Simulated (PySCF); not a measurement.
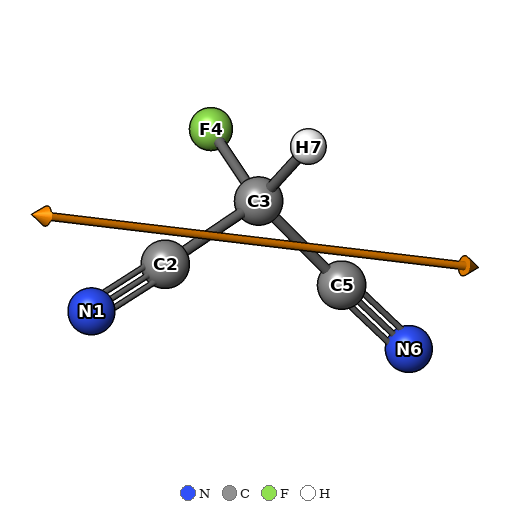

The double arrow shows the direction of the transition dipole to excited singlet state 9 (its length means nothing). The computed structure is the end point of a PBE0-D3(BJ)/def2-SVP optimisation. No frequency run is at hand to confirm it as a minimum. Properties computed with TDDFT PBE0/def2-SVPD, vertical, gas phase, core orbitals frozen in the response (PySCF 2.14.0).

**How is the transition polarised?**

Close to the long direction N1···N6.

**Give its energy, strength and character.**

8.82 eV (141 nm), oscillator strength 0.022, of mixed character, with the largest part HOMO−2 → LUMO+1 (weight 0.26); transition dipole 0.82 D.

Run time: the TDDFT PBE0/def2-SVPD run behind this (7 atoms in its input) needed 59 s of wall time on one thread (processor not recorded).
